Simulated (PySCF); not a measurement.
**Excited-state calculation, with input and output: C2H11NOSi2**

C2H11NOSi2, computed with TDDFT PBE0/def2-SVPD, vertical, gas phase, core orbitals frozen in the response (PySCF 2.14.0).

The geometry comes from this level: GFN2-xTB.

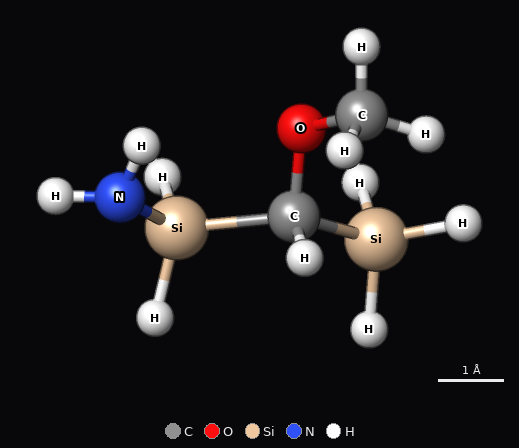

The structure (ball-and-stick view, seen at a tilt). Bond lengths as drawn: C–H 1.09 to 1.10 Å, C–O 1.40 to 1.44 Å, C–Si 1.90 to 1.91 Å, H–N 1.01 Å, H–Si 1.46 to 1.47 Å and N–Si 1.72 Å.

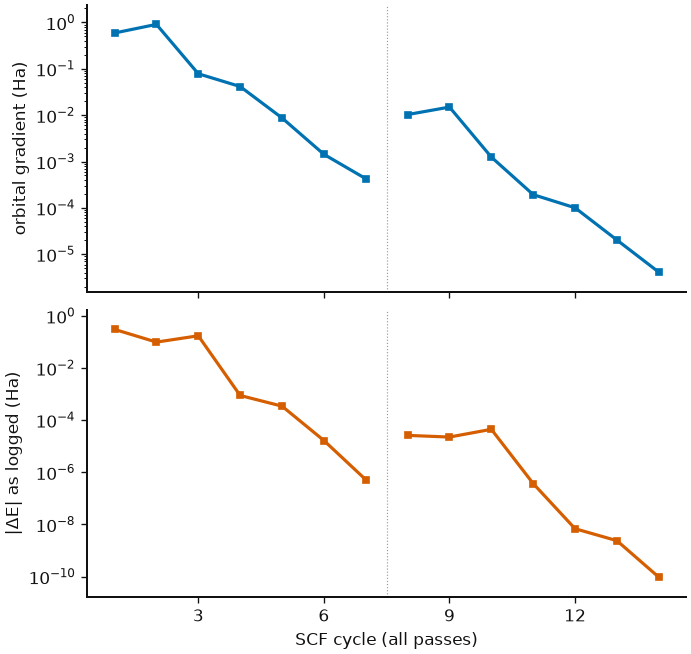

Convergence of the self-consistent field: orbital gradient and size of the energy change against the SCF cycle. The dotted line marks the change from a coarse to the final integration grid. The first 7 cycles use a coarse grid, the final grid takes over at cycle 8, and the field converges after 14 cycles in all.

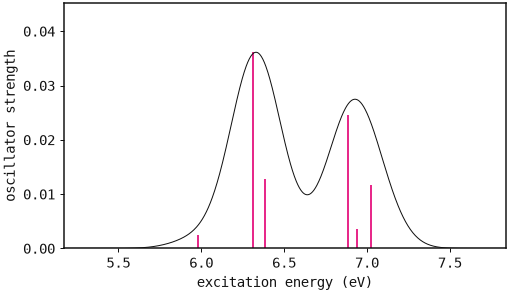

Computed excitations as sticks (degenerate states added up, dark ones marked on the axis), with a Gaussian envelope of 0.35 eV full width at half maximum, scaled to the tallest. Of the 6 states the lowest lies at 5.98 eV (f = 0.002); the strongest line is at 6.31 eV, or 196 nm (f = 0.036).

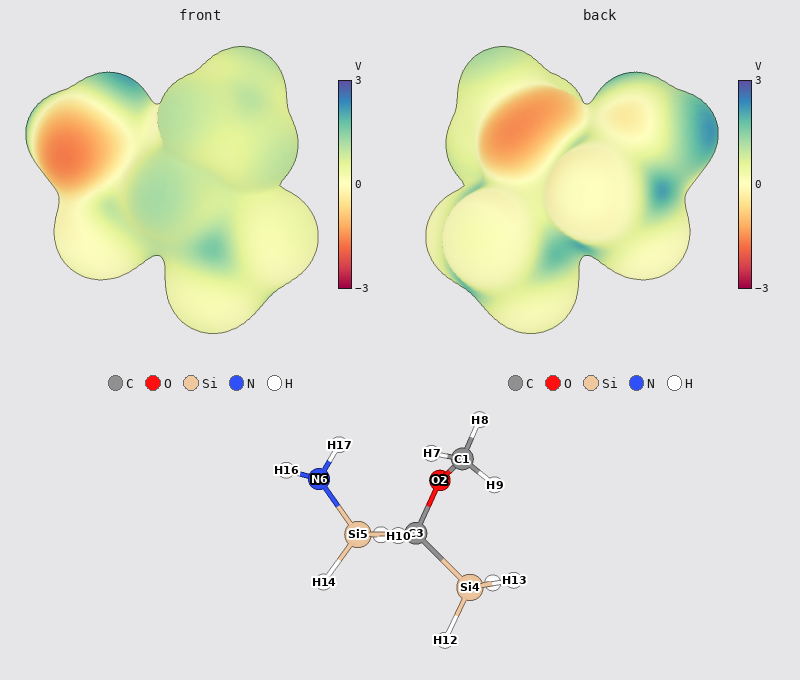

The molecular electrostatic potential painted on the density surface at 0.004 e/bohr³, seen at a tilt and from behind; red is negative and blue positive. The bare structure is drawn below in the same view. Its dipole moment is 1.21 D.

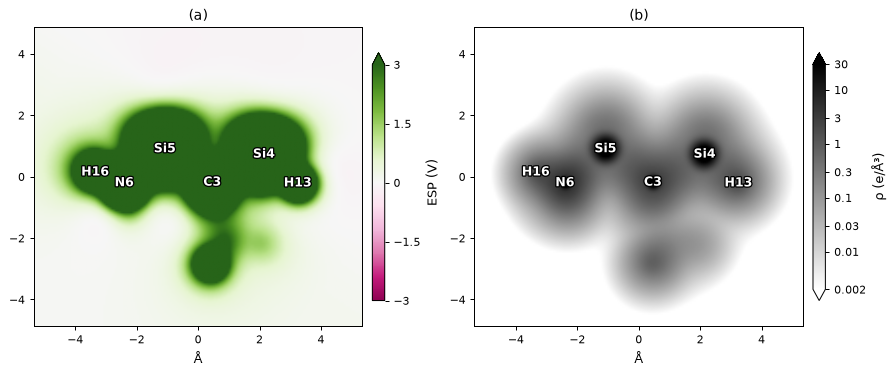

(a) electrostatic potential; (b) total electron density on the plane of atoms Si4, C3 and Si5. The section cuts through C, Si, N and H sites. Si–N (1.72 Å): ρ is about 1.1 e/Å³ halfway. C–Si (1.90 Å): ρ is about 0.93 e/Å³ halfway. N–H (1.01 Å): ρ is about 2.8 e/Å³ halfway, with its minimum of 2.3 e/Å³ about 0.8 Å from N. The potential has no marked negative region in this plane.

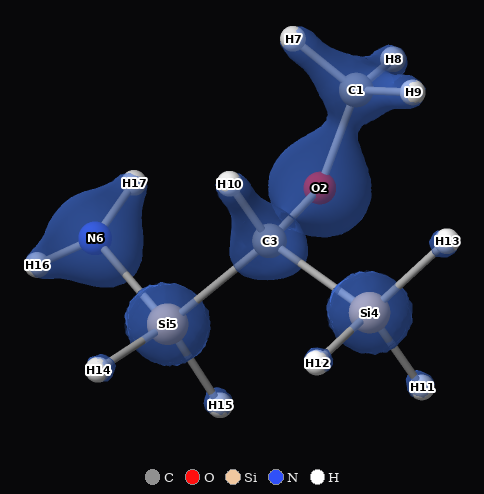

Isosurface of the electron density at 1.5 e/Å³ (blue), seen at a tilt. At this value the surface falls into nine separate pieces. It is pinched off along the Si–N (1.72 Å) and C–Si (1.90 Å) contacts. On the grid the lowest density along these lines, outside the cores, is 1.8 e/Å³ (C–O, 1.40 Å), 0.92 e/Å³ (Si–N, 1.72 Å), 0.76 e/Å³ (C–Si, 1.90 Å) and 2.3 e/Å³ (N–H, 1.01 Å).

The input and output of the run follow.

Input:
```
{"job": {"kind": "uv", "xc": "PBE0", "basis": "def2-SVPD", "nstates": 6, "ntriplets": 2}, "charge": 0, "multiplicity": 1}
C     -1.639975     0.050146     1.485083
O     -0.459552    -0.433916     0.916702
C     -0.151191     0.128650    -0.376379
Si    -1.021400    -0.884476    -1.731943
Si     1.757121     0.144763    -0.439499
N      2.224711     1.047183     0.950168
H     -1.583991     1.134370     1.656123
H     -1.761148    -0.457848     2.441623
H     -2.512861    -0.155714     0.854541
H     -0.496888     1.170172    -0.394905
H     -0.546005    -2.264548    -1.671980
H     -0.728578    -0.266740    -3.025510
H     -2.475812    -0.885851    -1.530390
H      2.233993     0.899218    -1.600393
H      2.233948    -1.243242    -0.499060
H      3.203826     1.166123     1.154029
H      1.716805     0.863740     1.801881
```

The first line tells a small driver script what to run in PySCF; the rest is the geometry in Å.

Run as:
```bash
OMP_NUM_THREADS=1 python <driver script> task.json out
```

Log:
```
coarse grid: 14392 points
cycle   1  E = -790.7965073671  dE =  3.018e-01  |g| = 5.922e-01  |ddm| = 5.075e+00
cycle   2  E = -790.6983465876  dE =  9.816e-02  |g| = 9.084e-01  |ddm| = 2.248e+00
cycle   3  E = -790.8697946201  dE = -1.714e-01  |g| = 7.823e-02  |ddm| = 1.274e+00
cycle   4  E = -790.8706754995  dE = -8.809e-04  |g| = 4.147e-02  |ddm| = 1.273e-01
cycle   5  E = -790.8710183625  dE = -3.429e-04  |g| = 8.714e-03  |ddm| = 7.682e-02
cycle   6  E = -790.8710348662  dE = -1.650e-05  |g| = 1.431e-03  |ddm| = 1.418e-02
cycle   7  E = -790.8710353853  dE = -5.190e-07  |g| = 4.267e-04  |ddm| = 3.038e-03
final grid: 127560 points
cycle   8  E = -790.9726225566  dE = -2.592e-05  |g| = 1.031e-02  |ddm| = 1.026e-01
cycle   9  E = -790.9726001759  dE =  2.238e-05  |g| = 1.494e-02  |ddm| = 3.128e-02
cycle  10  E = -790.9726444906  dE = -4.431e-05  |g| = 1.247e-03  |ddm| = 1.739e-02
cycle  11  E = -790.9726448578  dE = -3.673e-07  |g| = 1.932e-04  |ddm| = 1.623e-03
cycle  12  E = -790.9726448646  dE = -6.818e-09  |g| = 1.005e-04  |ddm| = 4.897e-04
cycle  13  E = -790.9726448670  dE = -2.367e-09  |g| = 2.027e-05  |ddm| = 1.480e-04
cycle  14  E = -790.9726448671  dE = -9.436e-11  |g| = 4.110e-06  |ddm| = 4.722e-05
converged SCF energy = -790.9726448671

Static polarisability (au): isotropic 92.263, principal 78.724 95.995 102.069

Singlet excitations
state   eV       nm        f      main configurations
  1   5.9829    207.2   0.00242   H->L 0.91
  2   6.3135    196.4   0.03614   H-1->L 0.47, H->L+1 0.45
  3   6.3842    194.2   0.01288   H->L+1 0.48, H-1->L 0.45
  4   6.8874    180.0   0.02453   H->L+2 0.52, H->L+3 0.22, H-1->L+1 0.18
  5   6.9406    178.6   0.00359   H-1->L+1 0.70, H->L+2 0.15
  6   7.0252    176.5   0.01163   H->L+5 0.34, H->L+3 0.28, H->L+2 0.16

Triplet excitations (Tamm-Dancoff, eV): 5.6626 5.9710
```

Summary:

| quantity | value |
| --- | --- |
| outcome | converged |
| total energy | −790.972645 hartree |
| HOMO | −6.99 eV |
| LUMO | 0.24 eV |
| dipole moment | 1.21 D |
| mean polarisability | 92.26 a.u. |
| lowest singlet excitation | 5.98 eV |
| hardware | 1 CPU thread, shared host |
| wall time | 66 s |
| peak memory | 0.85 GiB |

Hardware used: one thread of Arm Neoverse N1. The machine was shared with other jobs.
